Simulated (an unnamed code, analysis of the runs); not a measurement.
# Scatterers in a linear Pt chain, part 3 of 5

Aim: how strongly do single defects scatter electrons in this chain?

unnamed code; DFT PBEsol, plane waves, PAW; relaxation of a chain's period (the session's first sound run).

So far. Step 3 (The perfect wire): At the computed energy nearest the Fermi level there are 4 channels a spin, and the thermal average gives 4.00 G₀. Step 4 (Relaxing the junction, 13 atoms): The largest force component on a free atom ends at 0.003 eV/Å, under the limit of 0.03. The first Sb ends nearest to Pt at 2.33 Å and Pt at 2.33 Å.

## (5) Transmission, 13 atoms

This step: DFT PBEsol, plane waves, PAW; transmission of a junction in a chain (unnamed code).

The cell is now read as a scatterer between two semi-infinite leads, named by two sites one period apart. The scattering states in its self-consistent potential are matched to the leads' states at each energy. One point across is taken, as for a wire in vacuum.

File input.yaml:

```yaml
crystal:
  lattice:
    - [7.5, 0.0, 0.0]
    - [0.0, 7.5, 0.0]
    - [0.0, 0.0, 30.2897164377]
  atoms:
    - { symbol: Pt, position: [0.5, 0.5, 0.0] }
    - { symbol: Pt, position: [0.5, 0.5, 0.076648803] }
    - { symbol: Pt, position: [0.5, 0.5, 0.153297605] }
    - { symbol: Pt, position: [0.5, 0.5, 0.229946408] }
    - { symbol: Pt, position: [0.5, 0.5, 0.3066486461] }
    - { symbol: Sb, position: [0.5, 0.5, 0.3837185183] }
    - { symbol: Pt, position: [0.5, 0.5, 0.4606382812] }
    - { symbol: Pt, position: [0.5, 0.5, 0.5394071247] }
    - { symbol: Sb, position: [0.5, 0.5, 0.6163289069] }
    - { symbol: Pt, position: [0.5, 0.5, 0.69340479] }
    - { symbol: Pt, position: [0.5, 0.5, 0.770053592] }
    - { symbol: Pt, position: [0.5, 0.5, 0.846702395] }
    - { symbol: Pt, position: [0.5, 0.5, 0.923351197] }
kpoints:
  mp_grid: { grid: [1, 1, 4] }
scf:
  occupations: { method: fermi_dirac, width: 0.05 }
hamiltonian:
  xc: pbesol
output:
  transmission:
    e_range: [-2, 2]
    de: 0.035
    kmesh: [1, 1]
    reduced_basis: true
    leads: [[12, 0]]
  dos: { projected: true, e_range: [-4, 3] }
  write_potential: true
  write_density: true
  volumetric_format: npy
  elf: true
```

Launch:

```bash
$ dft run input.yaml --threads 4 --pin off --max-ram 8192MiB --backend cpu --events-out ev --progress --plain --runs-dir out
```

Numbers of over 12 decimals in the logs are rounded to 6 here.

What it wrote:

```text
[...]
Crystal: 13 atoms, lattice volume = 1703.797 Å³
Basis set: ecut = 420 eV, 33365 PW (Γ)
Bands: 137, of which v1, the nominal top of the filled ones, is band 114 counted from 1 (113 counted from 0)
Symmetry: 8 space group operations
[...]
k-points: 3 of 4 (time reversal used)
[...]
SCF iter   1: F=—  HF=-149003.202033 eV  |F-HF|=—  |Δ(HF+E_count)|=         —  Δρ=9.12e-3  dr2=2.22e0  ethr=1.77e-3  ⟨swp⟩=8.7  Hψ=1729  notcnv=0  defer=1
[...]
SCF iter  12: F=-149003.087811 eV  HF=-149003.087811 eV  |F-HF|=2.26e-8  |Δ(HF+E_count)|=   2.64e-7  Δρ=1.02e-6  dr2=2.52e-8  ethr=4.39e-11  ⟨swp⟩=12.7  Hψ=1561  notcnv=0
SCF 1 converged in 12 iterations: F = -149003.087811 eV  dr2 = 2.52e-8
[...]
transmission: 38 of 228 steps passed
transmission: 76 of 228 steps passed
[...]
transmission: 228 of 228 steps passed
WARN: The output density's exchange-correlation potential varies sharply where the density is thin. Do not read a vacuum level from v_tot or v_xc, or from such a field of the output density. On a cell that repeats whose density bears no net charge and no dipole along the vacuum's axis use v_es (v_loc + v_h of the components); under efield.dipole_correction with no amplitude use v_es + v_field, which holds any externa [...]
SCF converged after 12 iterations
Free energy (F): -149003.087811 eV
[...]
Internal energy: -149002.922015 eV  (E = F + TS)
E sigma→0 (E₀):  -149003.004913 eV
Entropy (-TS):   -0.165796 eV (-12.754 meV/atom)
Fermi energy:    -2.616444 eV
[...]
--- Band table (eV) ---
  k-point 0: bands = [... 110 lower, -2.9872, -2.8857, -2.8857, -2.8321, -2.5805, -2.3357, -2.0182, -2.0182, ... 19 higher]
  k-point 1: bands = [... 110 lower, -2.9872, -2.7933, -2.7582, -2.7582, -2.5807, -2.3474, -2.2502, -2.1487, ... 19 higher]
  k-point 2: bands = [... 110 lower, -2.9491, -2.6305, -2.6238, -2.6238, -2.6029, -2.5554, -2.3241, -2.2810, ... 19 higher]
--- Transmission ---
  basis      : 497 plane waves across, 38 finite elements along
  points     : 1, standing for a mesh of 1 x 1
[...]
crystal 0  : Pt1, at the sites [12, 0], period 2.3217 Å, over 20.90 Å; its Hamiltonian steps by up to 27.8 meV: too much for a lead, lay more layers or, if its atoms are ordered, name the step of that order
[...]
filled         : 36.2 meV over the level at which it is neutral
    channels       : 4.000000e0 a spin
[...]
junction   : crystal 0 to crystal 0, 0.46 to 28.43 Å
    transmission   : 1.723628e0 a spin
    error estimate : 3.042510e-4 a spin from the reduction of the transverse basis, at the most 1.672937e-3 at -1.545000 eV
    conductance    : 2.3757e14 S/m² at 300 K (2.3760e14 on every other energy)
    error estimate : 0.0 % from the energy spacing and 0.0 % from band edges of the leads and from resonances (wavevectors taken as independent; lower de), 0.0 % from the reduction of the transverse basis, 1.7 % from the steps of its leads' Hamiltonians or their offsets (lay more layers), 1.2 % from the distance to neutral
    resistance     : 2.3944e-3 Ω µm² beyond half of each lead's own
```

The job ended after 56 s (4 threads of Arm Neoverse V2, shared host; peak memory 2.8 GiB).

Numbers from this step:

| Item | Value |
| --- | --- |
| energy at zero smearing | -149003.0049 eV |
| transmission at the energy nearest the Fermi level, one spin | 1.724 |
| step of the lead's Hamiltonian | 27.8 meV |
| conductance of the junction | 1.725 G₀ |

Table of transmission, one spin by energy, zero at the Fermi level:

```
energy (eV)  transmission, one spin
     -2.000                    1.58
     -1.790                    2.09
     -1.615                    2.81
     -1.510                    3.00
     -1.405                    2.77
     -1.195                    1.47
     -0.985                   0.844
     -0.810                   0.799
     -0.600                   0.885
     -0.390                   0.904
     -0.215                    1.06
     -0.005                    1.72
      0.205                    1.82
      0.415                    1.86
      0.590                    1.79
      0.800                    1.51
      1.010                   0.590
      1.185                   0.503
      1.395                   0.418
      1.605                   0.351
      1.815                   0.299
```

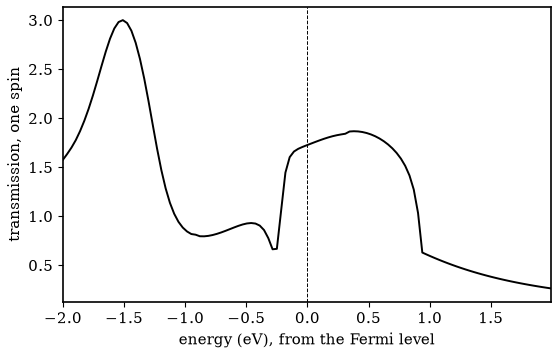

Transmission, one spin against energy.

Open channels of the lead, one spin against energy, zero at the Fermi level:

```
energy (eV)  open channels of the lead, one spin
     -2.000                                    3
     -1.510                                    6
     -0.985                                    6
     -0.495                                    4
     -0.005                                    4
      0.485                                    3
      1.010                                    1
      1.500                                    1
```

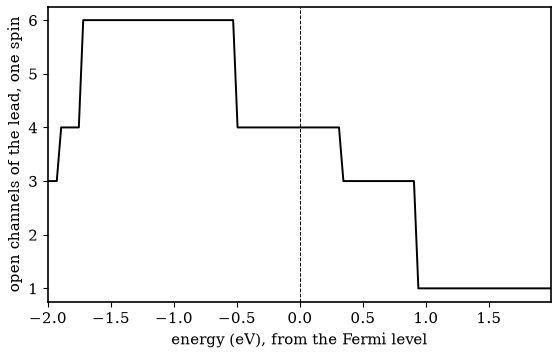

Open channels of the lead, one spin against energy.

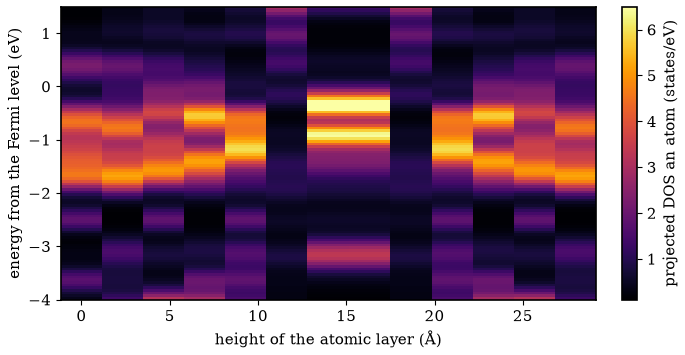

Projected DOS an atom over height of the atomic layer and energy from the Fermi level. Layers: Pt Pt Pt Pt Pt Sb Pt Pt Sb Pt Pt Pt Pt (hydrogen named only where alone); broadened by a Gaussian of 0.15 eV, since few k-points sample the long cell.

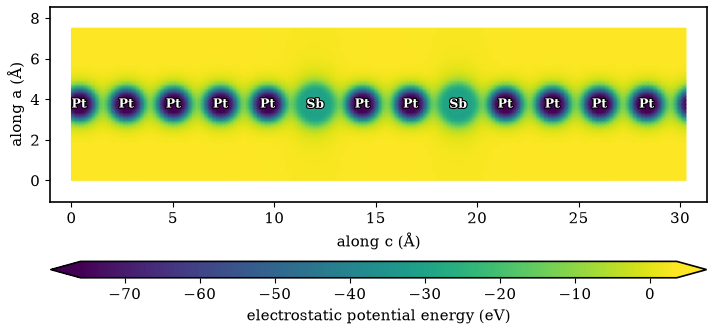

Electrostatic potential energy in the ca plane at fractional y = 0.500, with atoms of Pt and Sb within 0.2 Å of it. With pseudopotentials it is smooth inside the atoms' cores, unlike the true potential.

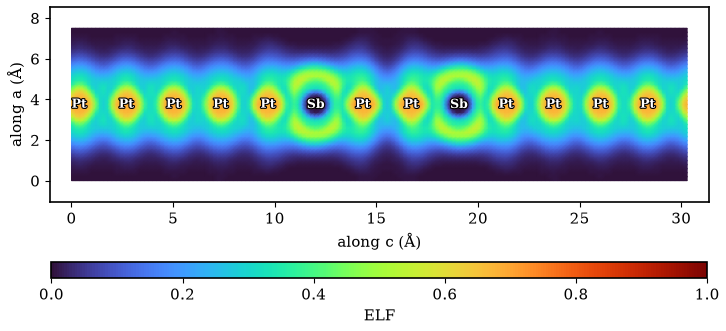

ELF in the ca plane at fractional y = 0.500, with atoms of Pt and Sb within 0.2 Å of it. It is the smooth field of the valence electrons, not physical close to the nuclei.

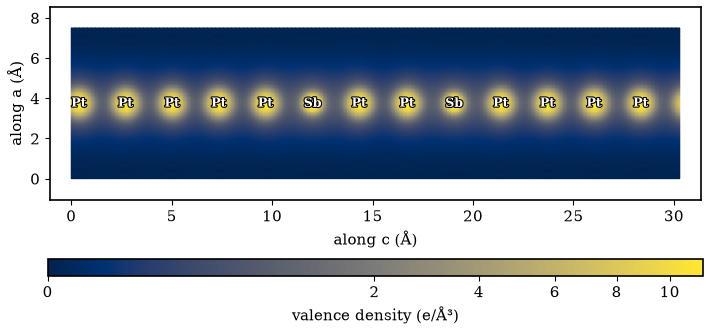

Valence density in the ca plane at fractional y = 0.500, with atoms of Pt and Sb within 0.2 Å of it. It is the smooth field of the valence electrons, not physical close to the nuclei. The colour scale is stretched toward low values.

By hand: the program gives 2.3757 × 10^14 S/m² over the cell's cross-section of 56.25 Å² = 5.625 × 10^-19 m², so one cell conducts 1.336 × 10^-4 S. Divided by G0 = 2e²/h = 7.748 × 10^-5 S this is 1.72 G0, a resistance of 7.48 kΩ.

The conductance is 1.72 G₀, with 4 channels a spin open in the lead. The lead's Hamiltonian steps by 27.8 meV, which the program calls too much for a lead.

## (6) Landauer integrals, 13 atoms

This step: Landauer integrals over the computed T(E), interpolated linearly between its energies (analysis of the runs above).

Conductance and thermopower are moments of T(E) over the thermal window; sliding the window along E stands for a gate that leaves T(E) rigid.

Numbers from this step:

* conductance at 300 K, interpolated from T(E): 1.724 G₀
* thermopower at 300 K: -2.446 μV/K
* Lorenz number over L0: 0.9903

T(E) held rigid; rough near sharp steps of T(E). The conductance at 300 K by shift of the leads' level:

```
shift of the leads' level (eV)  conductance at 300 K (G₀)
                          -1.6                       2.83
                          -1.4                       2.71
                          -1.2                       1.53
                          -1.0                      0.875
                          -0.8                      0.805
                          -0.6                      0.884
                          -0.4                      0.892
                          -0.2                       1.19
                           0.0                       1.72
                           0.2                       1.81
                           0.4                       1.86
                           0.6                       1.78
                           0.8                       1.48
                           1.0                      0.619
                           1.2                      0.497
                           1.4                      0.417
                           1.6                      0.353
```

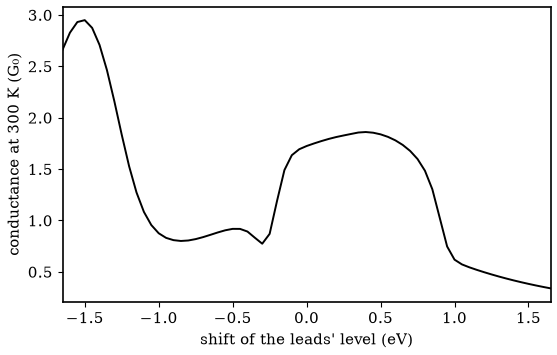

Conductance at 300 K, plotted against shift of the leads' level.

T(E) held rigid; rough near sharp steps of T(E). The thermopower at 300 K by shift of the leads' level:

```
shift of the leads' level (eV)  thermopower at 300 K (μV/K)
                          -1.6                        -6.98
                          -1.4                         11.1
                          -1.2                         27.0
                          -1.0                         10.5
                          -0.8                        -1.65
                          -0.6                        -3.64
                          -0.4                         6.74
                          -0.2                        -39.4
                           0.0                        -2.45
                           0.2                        -1.35
                           0.4                       0.0984
                           0.6                         3.24
                           0.8                         14.4
                           1.0                         19.6
                           1.2                         6.59
                           1.4                         6.27
                           1.6                         5.88
```

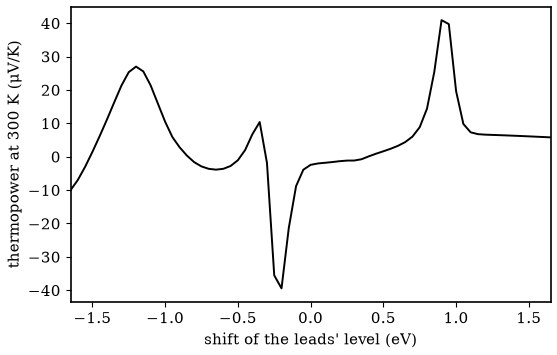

Thermopower at 300 K, plotted against shift of the leads' level.

The two levels move by half the bias each and T(E) is held rigid. The current from the zero-bias T(E) by bias:

```
bias (V)  current from the zero-bias T(E) (μA)
   0.000                                     0
   0.100                                  13.4
   0.200                                  26.6
   0.300                                  39.6
   0.400                                  51.9
   0.500                                  62.9
   0.600                                  73.1
   0.700                                  83.3
   0.800                                  93.9
   0.900                                   105
   1.000                                   115
   1.100                                   126
   1.200                                   136
   1.300                                   147
   1.400                                   156
   1.500                                   166
   1.600                                   175
   1.700                                   184
   1.800                                   191
   1.900                                   198
   2.000                                   204
```

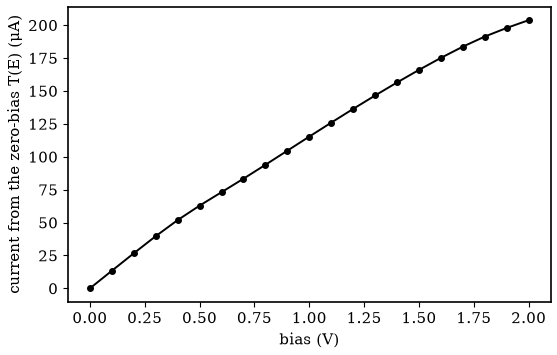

Current from the zero-bias T(E) against bias.

By hand, Mott's formula: S = −(π²k²T/3e) d ln T/dE, and π²k²T/3e = 7.33 μV/K × eV at 300 K. The computed T is 1.69 at -0.075 eV and 1.76 at +0.065 eV, so d ln T/dE ≈ 0.291 per eV and S ≈ -2.14 μV/K, against -2.45 from the integrals.

The thermopower is -2.45 μV/K. The Lorenz ratio is 0.99, where the Wiedemann-Franz law gives 1. Moving the level by up to 0.1 eV either way gives -8.8 to -1.8 μV/K.

## (7) Relaxation of the scattering region, 13 atoms

This step: DFT PBEsol, plane waves, PAW; relaxation of a junction in a chain, ends held (unnamed code).

System of this step: linear Pt chain, one Pt replaced by Ge. The cell holds 13 atoms: 12 Pt and 1 Ge. Cell: a = 7.500 Å, b = 7.500 Å, c = 29.894 Å, α = 90.0°, β = 90.0°, γ = 90.0°. Regions: held atoms, 8 atoms (8 Pt); free atoms, 5 atoms (4 Pt and 1 Ge). Vacuum lies along a and b. The structure's axis is c.

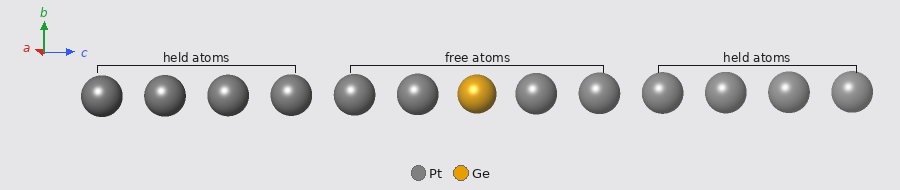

The cell of this step (platinum grey, germanium orange).

5 atoms at the defect are free to relax, while 8 stay where the perfect chain has them, so that the ends still repeat as a lead.

File input.yaml:

```yaml
crystal:
  lattice:
    - [7.5, 0.0, 0.0]
    - [0.0, 7.5, 0.0]
    - [0.0, 0.0, 29.8937164377]
  atoms:
    - { symbol: Pt, position: [0.5, 0.5, 0.0] }
    - { symbol: Pt, position: [0.5, 0.5, 0.077664164] }
    - { symbol: Pt, position: [0.5, 0.5, 0.155328328] }
    - { symbol: Pt, position: [0.5, 0.5, 0.232992492] }
    - { symbol: Pt, position: [0.5, 0.5, 0.310656656] }
    - { symbol: Pt, position: [0.5, 0.5, 0.38832082] }
    - { symbol: Ge, position: [0.5, 0.5, 0.461167918] }
    - { symbol: Pt, position: [0.5, 0.5, 0.534015016] }
    - { symbol: Pt, position: [0.5, 0.5, 0.61167918] }
    - { symbol: Pt, position: [0.5, 0.5, 0.689343344] }
    - { symbol: Pt, position: [0.5, 0.5, 0.767007508] }
    - { symbol: Pt, position: [0.5, 0.5, 0.844671672] }
    - { symbol: Pt, position: [0.5, 0.5, 0.922335836] }
kpoints:
  mp_grid: { grid: [1, 1, 3] }
scf:
  occupations: { method: fermi_dirac, width: 0.05 }
hamiltonian:
  xc: pbesol
relax:
  constraints: [{ sites: [0, 1, 2, 3, 9, 10, 11, 12] }]
  f_tol: 0.03
  max_steps: 40
```

What it wrote:

```text
[...]
Crystal: 13 atoms, lattice volume = 1681.522 Å³
Basis set: ecut = 420 eV, 32891 PW (Γ), exchange–correlation on 108×108×400 points (8 copies of the dense FFT grid, shifted against one another)
Bands: 138, of which v1, the nominal top of the filled ones, is band 115 counted from 1 (114 counted from 0)
Symmetry: 16 space group operations
[...]
k-points: 2 of 3
[...]
SCF iter   1: F=—  HF=-152821.765715 eV  |F-HF|=—  |Δ(HF+E_count)|=         —  Δρ=9.05e-3  dr2=2.23e0  ethr=1.77e-3  ⟨swp⟩=6.0  Hψ=1029  notcnv=0  defer=2
[...]
SCF iter   9: F=-152821.677227 eV  HF=-152821.677229 eV  |F-HF|=1.53e-6  |Δ(HF+E_count)|=   1.64e-6  Δρ=8.44e-6  dr2=1.68e-6  ethr=9.78e-9  ⟨swp⟩=4.0  Hψ=818  notcnv=0
SCF 1 converged in 9 iterations: F = -152821.677227 eV  dr2 = 1.68e-6
[...]
relax step   1: F+E_penalty+E_count = -152821.67722711 eV  Δ(F+E_penalty+E_count) = +0.000e0 eV  max|allowed force component| = 1.379e0 eV/Å  Δτ_max = 0.0000 Å  (9 SCF iters, dr2 threshold 2.25e-5 eV, accepted)
[...]
SCF iter   6: F=-152821.727081 eV  HF=-152821.727154 eV  |F-HF|=7.22e-5  |Δ(HF+E_count)|=   2.26e-5  Δρ=5.41e-5  dr2=9.85e-5  ethr=4.35e-8  ⟨swp⟩=3.0  Hψ=892  notcnv=0
SCF 2 converged in 6 iterations: F = -152821.727081 eV  dr2 = 9.85e-5
[...]
relax step   2: F+E_penalty+E_count = -152821.72708129 eV  Δ(F+E_penalty+E_count) = -4.985e-2 eV  max|allowed force component| = 6.892e-1 eV/Å  Δτ_max = 0.0682 Å  (6 SCF iters, dr2 threshold 1.00e-4 eV, accepted)
SCF iter   1: F=—  HF=-152821.747451 eV  |F-HF|=—  |Δ(HF+E_count)|=         —  Δρ=1.39e-3  dr2=5.75e-2  ethr=2.59e-4  ⟨swp⟩=3.0  Hψ=471  notcnv=0  defer=21
[...]
SCF iter   6: F=-152821.741608 eV  HF=-152821.741614 eV  |F-HF|=5.72e-6  |Δ(HF+E_count)|=   6.00e-7  Δρ=1.29e-5  dr2=6.54e-6  ethr=1.29e-8  ⟨swp⟩=3.5  Hψ=674  notcnv=0
SCF 3 converged in 6 iterations: F = -152821.741608 eV  dr2 = 6.54e-6
relax step   3: F+E_penalty+E_count = -152821.74160844 eV  Δ(F+E_penalty+E_count) = -1.453e-2 eV  max|allowed force component| = 6.393e-3 eV/Å  Δτ_max = 0.0217 Å  (6 SCF iters, dr2 threshold 2.97e-5 eV, accepted)
[...]
SCF iter   5: F=-152821.741614 eV  HF=-152821.741614 eV  |F-HF|=1.03e-8  |Δ(HF+E_count)|=   7.31e-9  Δρ=4.11e-7  dr2=4.93e-9  ethr=4.35e-11  ⟨swp⟩=4.0  Hψ=815  notcnv=0
SCF 4 converged in 5 iterations: F = -152821.741614 eV  dr2 = 4.93e-9
relax step   4: F+E_penalty+E_count = -152821.74161373 eV  Δ(F+E_penalty+E_count) = -5.286e-6 eV  max|allowed force component| = 7.063e-3 eV/Å  Δτ_max = 0.0000 Å  (5 SCF iters, accepted)
SCF converged after 5 iterations
Free energy (F): -152821.741614 eV
[...]
Internal energy: -152821.608138 eV  (E = F + TS)
E sigma→0 (E₀):  -152821.674876 eV
Entropy (-TS):   -0.133475 eV (-10.267 meV/atom)
Fermi energy:    -2.774661 eV
[...]
--- Forces (eV/Å), atoms counted from 1 ---
  atom   1  Pt     0.00000000     0.00000000     0.20624615
  atom   2  Pt     0.00000000     0.00000000     0.35333520
  atom   3  Pt     0.00000000     0.00000000     0.18939766
  atom   4  Pt     0.00000000     0.00000000    -1.39897743
  atom   5  Pt     0.00000000     0.00000000    -0.00706322
  atom   6  Pt     0.00000000     0.00000000     0.00157086
  atom   7  Ge     0.00000000    -0.00000000     0.00000000
  atom   8  Pt     0.00000000     0.00000000    -0.00157086
  atom   9  Pt     0.00000000     0.00000000     0.00706322
  atom  10  Pt     0.00000000     0.00000000     1.39897743
  atom  11  Pt     0.00000000     0.00000000    -0.18939766
  atom  12  Pt     0.00000000     0.00000000    -0.35333520
  atom  13  Pt     0.00000000     0.00000000    -0.20624615
  max |Σ_I F_I| component: 1.26e-29 eV/Å
--- Relaxed structure (4 steps of the walk, 4 accepted, 0 SCFs on fresh bases) ---
  F+E_penalty+E_count = -152821.74161373 eV   max|allowed force component| = 7.063e-3 eV/Å
  atoms:
    - { symbol: Pt, position: [0.5, 0.5, 0.0] }
    - { symbol: Pt, position: [0.5, 0.5, 0.077664164] }
    - { symbol: Pt, position: [0.5, 0.5, 0.155328328] }
    - { symbol: Pt, position: [0.5, 0.5, 0.232992492] }
    - { symbol: Pt, position: [0.5, 0.5, 0.309099] }
    - { symbol: Pt, position: [0.5, 0.5, 0.387750] }
    - { symbol: Ge, position: [0.5, 0.5, 0.461167918] }
    - { symbol: Pt, position: [0.5, 0.5, 0.534585] }
    - { symbol: Pt, position: [0.5, 0.5, 0.613237] }
    - { symbol: Pt, position: [0.5, 0.5, 0.689343344] }
    - { symbol: Pt, position: [0.5, 0.5, 0.767008] }
    - { symbol: Pt, position: [0.5, 0.5, 0.844671672] }
    - { symbol: Pt, position: [0.5, 0.5, 0.922335836] }
```

The job ended after 21 s (4 threads; peak memory 2.3 GiB; 81 s of CPU time).

Relaxation path:

```
step  energy less that of the first step (eV)  largest force component (eV/Å)
   1                                   0.0000                          1.3795
   2                                  -0.0499                          0.6892
   3                                  -0.0644                          0.0064
   4                                  -0.0644                          0.0071
```

The run keeps the 16 symmetry operations that it works with, so distortions that break them were not tested.

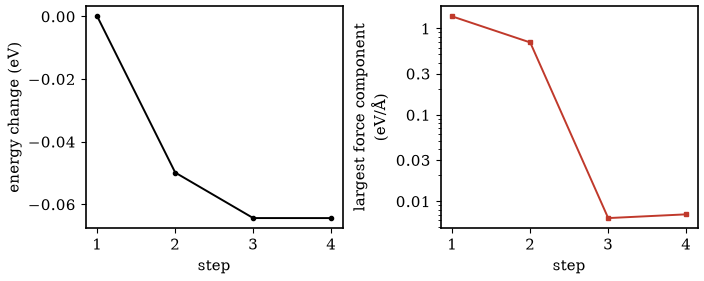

Energy and largest force along the relaxation.

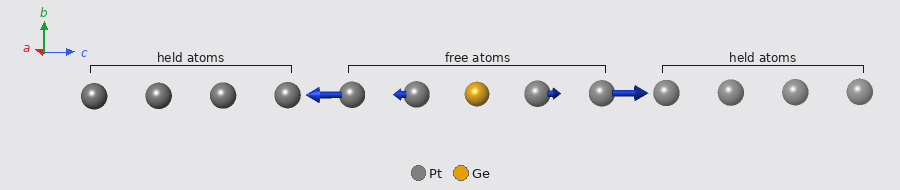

Displacements in the relaxation, exaggerated; the longest in the cell stands for 0.05 Å.

The atoms that moved most (Å):

```
atom     dx     dy      dz  length
 Pt9  0.000  0.000   0.047   0.047
 Pt5  0.000  0.000  -0.047   0.047
 Pt8  0.000  0.000   0.017   0.017
 Pt6  0.000  0.000  -0.017   0.017
```

Final coordinates:

```cif
data_structure
_symmetry_space_group_name_H-M 'P 1'
_symmetry_Int_Tables_number 1
_cell_length_a 7.5000
_cell_length_b 7.5000
_cell_length_c 29.8937
_cell_angle_alpha 90.000
_cell_angle_beta 90.000
_cell_angle_gamma 90.000
_cell_volume 1681.52
loop_
_atom_site_label
_atom_site_type_symbol
_atom_site_fract_x
_atom_site_fract_y
_atom_site_fract_z
_atom_site_occupancy
Pt1 Pt 0.50000 0.50000 0.00000 1
Pt2 Pt 0.50000 0.50000 0.07766 1
Pt3 Pt 0.50000 0.50000 0.15533 1
Pt4 Pt 0.50000 0.50000 0.23299 1
Pt5 Pt 0.50000 0.50000 0.30910 1
Pt6 Pt 0.50000 0.50000 0.38775 1
Ge7 Ge 0.50000 0.50000 0.46117 1
Pt8 Pt 0.50000 0.50000 0.53459 1
Pt9 Pt 0.50000 0.50000 0.61324 1
Pt10 Pt 0.50000 0.50000 0.68934 1
Pt11 Pt 0.50000 0.50000 0.76701 1
Pt12 Pt 0.50000 0.50000 0.84467 1
Pt13 Pt 0.50000 0.50000 0.92234 1
```

This step gave:

| Item | Value |
| --- | --- |
| energy at zero smearing | -152821.6749 eV |

The largest force component on a free atom ends at 0.007 eV/Å, under the limit of 0.03. Ge ends nearest to Pt at 2.19 Å and Pt at 2.19 Å.

[end of part 3 of 5]

[Logs are printed without paths, hosts, clocks, repeated set-up lines and the standing remarks that a program may print on its own settings, such as how far it seeks lower states.]

[Hosts, paths, dates, database ids (printed as entryN), source tags and the programs' standing remarks are cut or masked in the printed files.]
